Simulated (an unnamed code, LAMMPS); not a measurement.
# Glassy 71SiO2-12Al2O3-8ZnO-8Li2O (mol %) (152 atoms): cheaper and dearer calculations compared, part 3 of 3

Aim: see how far forces, energy, pressure and gap of glassy 71SiO2-12Al2O3-8ZnO-8Li2O (mol %) (152 atoms) move when the settings change, and what each change costs. A setting counts as converged where the r.m.s. difference of forces stays under 1 % of the r.m.s. force.

unnamed code; Kohn-Sham DFT, PBE, PAW (set soft_2), plane waves.

The cell: 34 Si, 12 Al, 4 Zn, 8 Li and 94 O. The quench rate of 50 K/ps far exceeds what a furnace or splat quench reaches. The network of bonds at the start is that of the classical potential that made the cell. Only the Γ point is sampled in the main run, in a cell whose shortest periodic width is 12 Å.

So far. Step 8 (A changed input): The fault in the input: too few bands (scf.n_extra_bands = 0 and scf.occupations = {"method": "fermi_dirac", "width": 0.3}). The fix is to take out scf.n_extra_bands. Step 9 (Other settings): Forces differ from the reference by 0.6 meV/Å r.m.s., 0.044 % of their size, well within a tolerance of 1 %.

## Step 11: The reference in detail

With the settings judged, the reference run is read for its physics.

Neighbours are counted within 2.12 Å (O-Si), 2.49 Å (O-Al), 2.52 Å (O-Li), 2.38 Å (O-Zn).

Length of the force by element and coordination:

```csv
element,coordination,atoms,mean length of the force (eV/Å),spread,least,most
Al,all,12,1.62,0.837,0.284,2.93
Al,4,9,1.65,0.885,0.284,2.93
Al,5,3,1.54,0.666,0.797,2.41
Li,all,8,0.508,0.163,0.251,0.863
Li,3,5,0.474,0.113,0.251,0.556
Li,4,2,0.416,0.0174,0.398,0.433
Li,5,1,0.863,0,0.863,0.863
O,all,94,1.92,0.944,0.166,4.64
O,2,56,1.84,0.880,0.166,4.64
O,3,34,2.09,1.05,0.408,4.48
O,4,4,1.42,0.451,0.747,1.92
Si,all,34,3.03,1.48,0.496,7.37
Zn,all,4,1.25,0.223,0.940,1.57
Zn,3,1,1.57,0,1.57,1.57
Zn,4,3,1.14,0.144,0.940,1.25
```

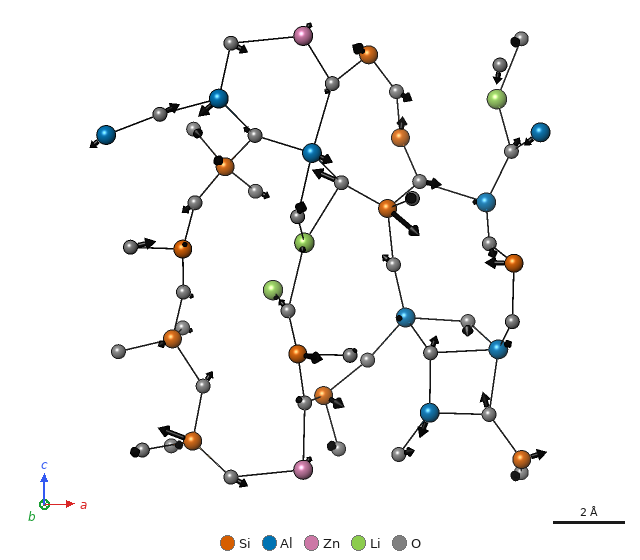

Forces as arrows; the longest in the cell is 7.37 eV/Å. Drawn is a slice 4 Å thick, seen along the normal of the ac plane. Bonds to atoms that aren't drawn are left out.

Löwdin charges by element and coordination (they lack the spilled electrons, 0.063 e an atom on average):

```csv
element,coordination,atoms,mean charge (e),spread,least,most
Al,all,12,1.35,0.0147,1.32,1.37
Al,4,9,1.35,0.0123,1.33,1.37
Al,5,3,1.33,0.0113,1.32,1.35
Li,all,8,0.816,0.0103,0.800,0.833
Li,3,5,0.819,0.0105,0.805,0.833
Li,4,2,0.817,0.0013,0.816,0.818
Li,5,1,0.800,0,0.800,0.800
O,all,94,-0.841,0.0618,-1.02,-0.752
O,2,56,-0.816,0.0409,-0.970,-0.765
O,3,34,-0.872,0.0693,-1.02,-0.752
O,4,4,-0.911,0.0636,-0.999,-0.821
Si,all,34,1.76,0.0266,1.71,1.81
Zn,all,4,1.51,0.0026,1.50,1.51
Zn,3,1,1.51,0,1.51,1.51
Zn,4,3,1.51,0.003,1.50,1.51
```

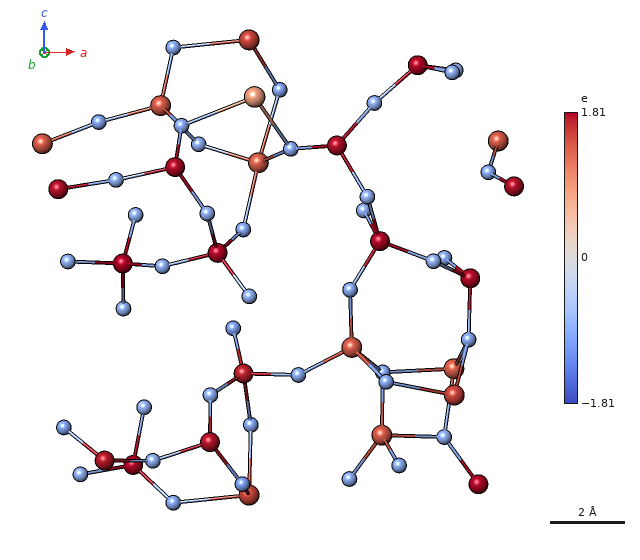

Atoms coloured by Löwdin charge. Drawn is a slice 4 Å thick, seen along the normal of the ac plane.

Density of states as counts of states in windows of 1 eV (from the Fermi level), total and the larger projections:

```csv
from (eV),to (eV),total,O p,Si p,Zn d
-14,-11,0.0,0.0,0.0,0.0
-11,-10,2.2,1.5,0.1,0.0
-10,-9,15.6,10.5,0.7,0.0
-9,-8,19.2,13.3,1.3,0.1
-8,-7,26.6,19.1,2.5,0.6
-7,-6,55.3,38.8,6.9,5.0
-6,-5,70.7,42.5,6.0,17.2
-5,-4,71.7,51.7,4.6,9.4
-4,-3,88.1,75.1,3.8,3.3
-3,-2,100.0,90.4,2.6,2.2
-2,-1,97.3,91.0,1.5,1.4
-1,0,55.9,53.3,0.6,0.5
0,1,1.3,1.3,0.0,0.0
1,3,0.0,0.0,0.0,0.0
3,4,3.8,0.5,0.2,0.0
4,5,4.5,0.5,0.3,0.0
```

The curve was stored every 0.100 eV, coarse against its broadening of 0.08 eV, so these counts are rough.

With fixed occupations the program's Fermi level is the highest filled level; weight inside the gap is the broadening of levels at its edges.

Between -26 and -14 eV lie 188 more states.

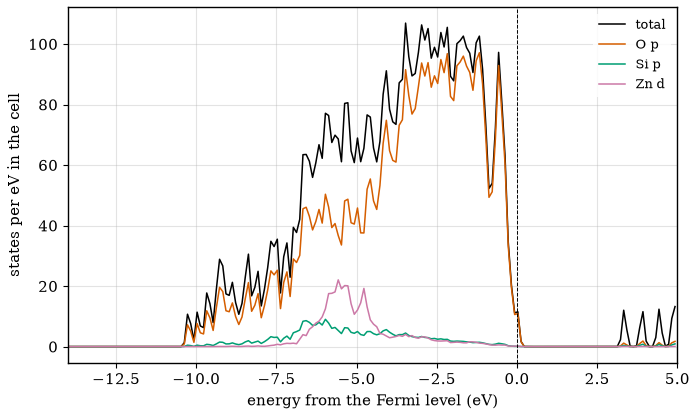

Total and projected density of states, with the broadening of the input.

The levels nearest the highest filled one (over half full), pooled over k-points and spins:

```csv
level less the highest filled one (eV),occupation
-0.386,2
-0.357,2
-0.318,2
-0.247,2
-0.167,2
0,2
3.34,0
3.90,0
4.44,0
4.88,0
5.02,0
5.19,0
```

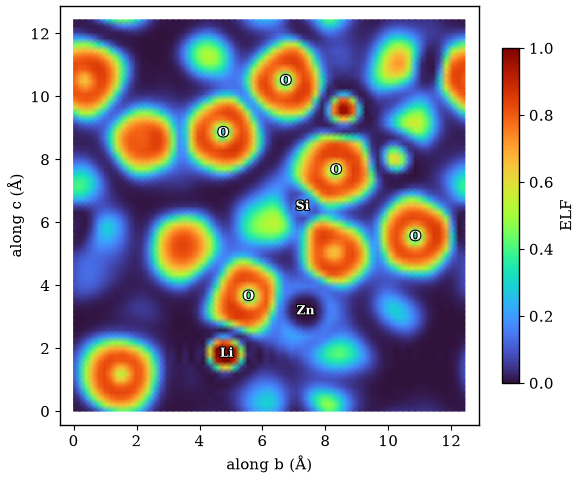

ELF in the bc plane at fractional x = 0.435, with atoms of Si and Zn and Li and O within 0.2 Å of it. It is the smooth field of the valence electrons, not physical close to the nuclei. The map starts off the cell's origin, so that atoms lie inside it.

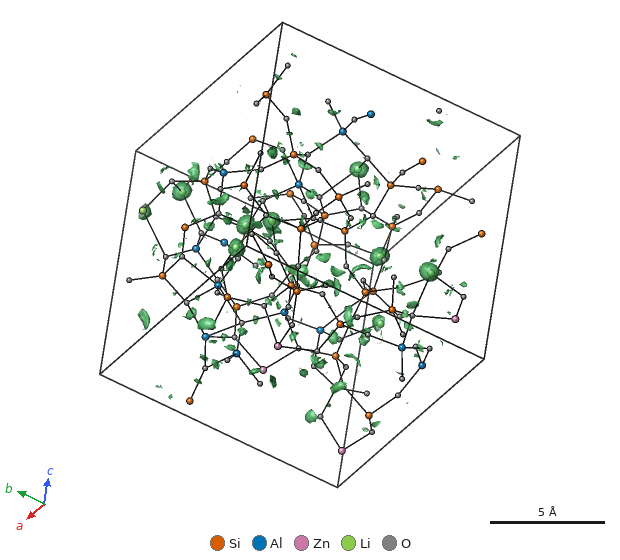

Surface of ELF = 0.85. Bonds to atoms that aren't drawn are left out.

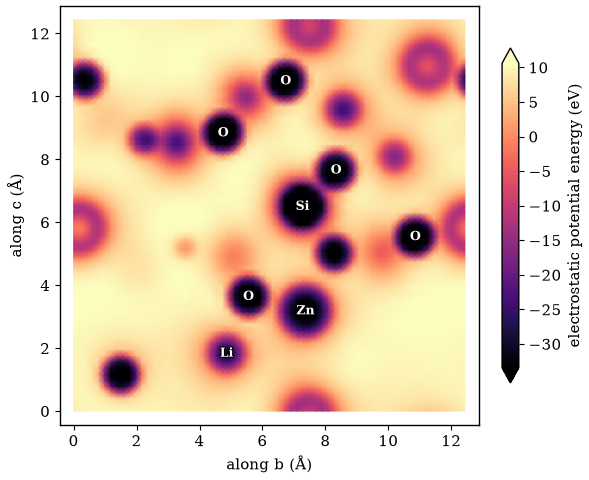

Electrostatic potential energy in the bc plane at fractional x = 0.435, with atoms of Si and Zn and Li and O within 0.2 Å of it. With pseudopotentials it is smooth inside the atoms' cores, unlike the true potential. The map starts off the cell's origin, so that atoms lie inside it.

Mean Löwdin charges: Al +1.35, Li +0.82, O -0.84, Si +1.76, Zn +1.51 e (they miss 1.2 % of the electrons, so they add up to more than the cell's charge).

## Step 12: Structure statistics

Bonds and neighbours are counted at the geometry of the runs.

Density 2.68 g/cm³, 12.64 Å³ an atom.

Pair distribution functions g(r), in bins of 0.2 Å:

```csv
r (Å),total,O-O,O-Si,O-Al,O-Li,O-Zn,Si-Si
1.50,1.32,0.00,4.79,0.00,0.00,0.00,0.00
1.70,2.83,0.00,7.62,7.47,0.00,0.00,0.00
1.90,0.56,0.00,0.07,2.48,2.43,4.42,0.00
2.10,0.35,0.00,0.00,0.63,2.79,3.38,0.00
2.30,0.12,0.12,0.00,0.13,0.78,0.00,0.00
2.50,0.80,1.92,0.00,0.00,0.52,0.31,0.00
2.70,1.54,3.71,0.03,0.09,0.71,0.00,0.00
2.90,0.80,1.26,0.08,0.08,0.73,0.70,1.08
3.10,1.07,0.87,0.32,0.71,0.65,0.42,4.76
3.30,1.00,0.75,0.86,1.06,0.75,0.74,0.51
3.50,0.80,0.58,1.06,1.27,0.84,1.17,0.00
3.70,1.02,0.73,1.51,0.89,1.32,2.08,0.29
3.90,1.06,0.71,1.60,1.60,1.68,0.14,0.51
4.10,1.15,0.75,1.78,1.65,1.21,1.21,0.70
4.30,1.14,0.71,1.50,1.90,1.10,1.55,1.44
4.50,0.97,0.91,0.89,1.05,1.35,1.30,1.31
4.70,1.01,1.15,0.92,0.92,0.97,0.74,1.02
4.90,1.01,1.47,0.65,0.57,0.97,0.84,1.10
5.10,1.07,1.43,0.66,0.60,0.86,0.62,1.22
5.30,0.97,1.28,0.68,0.75,0.80,0.79,0.84
5.50,0.94,1.04,0.83,0.79,0.57,1.00,1.01
5.70,0.96,0.83,1.10,0.75,1.03,1.06,1.30
5.90,0.94,0.74,1.03,1.32,0.74,1.03,0.95
6.10,0.97,0.82,1.10,1.10,1.20,1.04,0.92
```

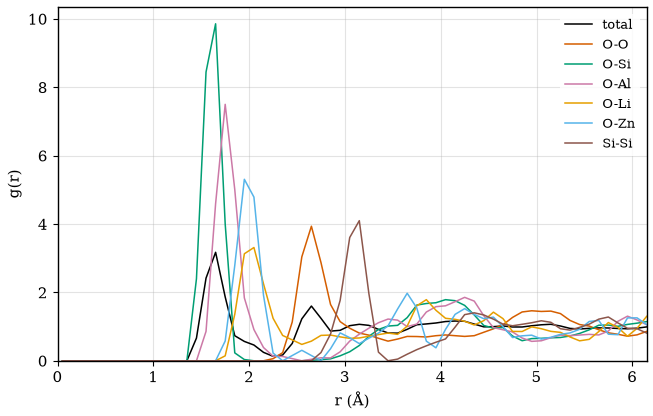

Pair distribution functions, lightly smoothed.

Bonds by pair of elements; cutoffs follow the first minimum of g(r), held within bounds set by covalent radii, and pairs that aren't listed don't count as bonded:

```csv
pair A-B,cutoff (Å),bonds,mean length (Å),spread (Å),shortest (Å),B about A,A about B
O-Si,2.12,136,1.62,0.049,1.51,1.45,4
O-Al,2.49,51,1.81,0.137,1.65,0.543,4.25
O-Li,2.52,28,2.11,0.16,1.89,0.298,3.5
O-Zn,2.38,15,1.98,0.076,1.88,0.16,3.75
```

How many atoms have how many bonded neighbours:

```csv
element,mean,2,3,4,5
Al,4.25,0,0,9,3
Li,3.5,0,5,2,1
O,2.45,56,34,4,0
Si,4,0,0,34,0
Zn,3.75,0,1,3,0
```

Oxygen atoms by the number of network formers (Si, P, Ge, B, Al, As, Ga) bound to them:

```csv
network formers bound to O,O atoms,per cent
0,0,0
1,9,9.6
2,78,83
3,6,6.4
4,1,1.1
```

Network units: each former by its oxygen neighbours and how many of them bridge to another former:

```csv
former,O neighbours,bridging O,atoms
Si,4,3,9
Si,4,4,25
Al,4,4,9
Al,5,5,3
```

Rings of the network by King's shortest-path rule, up to 12 atoms, one path for each pair of neighbours; H, halogens, alkali and alkaline-earth atoms are left out, and the last column divides by all other atoms, bonded or not:

```csv
ring size (atoms),rings,per network atom
4,4,0.028
6,10,0.069
8,25,0.174
10,26,0.181
12,43,0.299
```

First main peaks of g(r), for some of the pairs, lie near 2.6 Å (O-O), 1.6 Å (O-Si), 1.8 Å (O-Al), 2.0 Å (O-Li), 2.0 Å (O-Zn) and 3.1 Å (Si-Si). With the cutoffs above, 75 % of Al atoms have 4, 62 % of Li atoms have 3, 60 % of O atoms have 2 and all Si atoms have 4 bonded neighbours. Counting bonds to Si and Al alone, not to Zn, 83 % of the oxygens join two of these atoms and 10 % one; 6 % join three; 1 % join four. The commonest Si unit has 4 oxygens, 4 of them shared with other formers (25 of 34 atoms). Rings of 12 atoms are the most common (40 % of those counted); sizes run from 4 to 12, where the search stops.

The surroundings of Li55, which has 5 bonded neighbours where the commonest count for Li is 3, nearest first, numbered as they follow in the input and with coordinates relative to it.

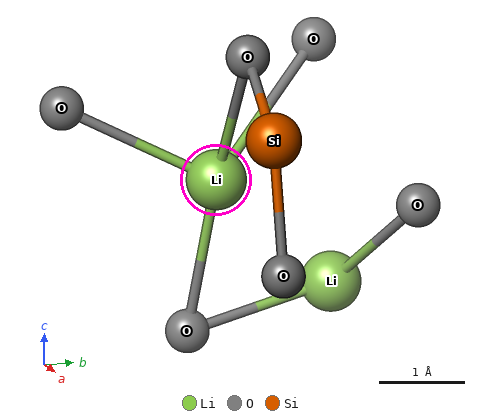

The atoms of the table, within 2.6 Å (arrows a, b, c point along x, y, z); some may hide others; the central atom is ringed.

```csv
atom,x,y,z,distance (Å),bonds,Löwdin charge (e),Fx,Fy,Fz (eV/Å)
Li55,0.00,0.00,0.00,0.00,5,0.80,-0.17,-0.75,-0.40
O130,-0.48,-0.22,-1.93,2.00,3,-0.96,-0.70,0.49,0.92
O71,1.07,0.09,1.71,2.02,3,-0.85,-3.62,1.27,1.53
O129,-0.32,-1.82,0.91,2.06,3,-0.88,0.78,2.10,1.55
Li56,-0.78,1.64,-1.49,2.35,3,0.81,0.16,0.30,-0.38
O134,0.76,2.28,-0.29,2.42,4,-0.90,-0.80,-0.96,0.32
O150,-1.29,1.57,1.35,2.44,3,-0.84,1.25,-0.42,-0.51
Si18,2.38,0.03,0.97,2.57,4,1.73,3.91,-5.37,-3.20
O141,2.56,0.10,-0.65,2.64,2,-0.82,-1.02,-0.35,0.90
```

The column of bonds counts only the pairs O-Si within 2.12 Å, O-Al within 2.49 Å, O-Li within 2.52 Å, O-Zn within 2.38 Å; other neighbours, such as metal atoms beside each other in a compound, aren't counted, and periodic images can show an atom twice.

## Step 13: Summary of results

```
free energy per atom                             : -634.7064 eV/atom
pressure                                         : 6.055 GPa
r.m.s. force component                           : 1.376 eV/Å
gap (highest filled to lowest empty level) : 3.345 eV
wall time of the 6 DFT runs                      : 33 min
```

In words: Tightening the reference moves its forces by 0.058 % with a cutoff of 500 eV and 0.088 % with the k-mesh 2×2×2, within the tolerance. Of the other numerical variants, basis.xc_grid = 1, scf.mixing.algorithm = "anderson", scf.mixing.beta = 0.5, scf.mixing.ndim = 16, scf.occupations.method = "cold" and scf.occupations.width = 0.15 (0.044 %) stays within 1 % of the reference; cutoff 250 eV (12 %) lies over 1 %. The change to functional PBEsol moves the forces by 59 meV/Å r.m.s. (4.3 %).

Between filled and empty levels lie 3.34 eV (at Γ alone); a semilocal functional tends to put such gaps too low. In a disordered cell it changes from sample to sample, and tail or defect levels can set it. With the cutoffs above, 75 % of Al atoms have 4, 62 % of Li atoms have 3, 60 % of O atoms have 2 and all Si atoms have 4 bonded neighbours.

What to keep in mind: The force components of 1.4 eV/Å r.m.s. reflect the temperature of the frame as well as the gap between the generating potential and DFT. The pressure of 6.1 GPa is that of one thermal frame, in which the classical model's bond lengths enter as well as the volume, without the kinetic term.

Measured cost of this study's runs, whether or not they are used above (Li4Al6Zn2Si17O47, 152 atoms), on shared hosts:

| program | run | level | k-mesh | cutoff | hardware | runs | wall time |
| --- | --- | --- | --- | --- | --- | --- | --- |
| unnamed code | SCF and DOS | PBE | 1×1×1 | 420 eV | 4 threads of Arm Neoverse N1 | 2 | 94 s to 2.1 min each |
| unnamed code | SCF and DOS | PBE | 1×1×1 | 500 eV | 4 threads of Arm Neoverse N1 | 1 | 2.5 min |
| unnamed code | SCF and DOS (altered settings) | PBE | 1×1×1 | 250 eV | 4 threads of Arm Neoverse N1 | 1 | 73 s |
| unnamed code | SCF and DOS | PBE | 2×2×2 | 420 eV | 4 threads of Arm Neoverse N1 | 1 | 24 min |
| unnamed code | SCF and DOS | PBEsol | 1×1×1 | 420 eV | 4 threads of Arm Neoverse N1 | 1 | 99 s |

[Logs are printed without paths, hosts, clocks, repeated set-up lines and the standing remarks that a program may print on its own settings, such as how far it seeks lower states.]

[Hosts, paths, dates, database ids (printed as entryN), source tags and the programs' standing remarks are cut or masked in the printed files.]
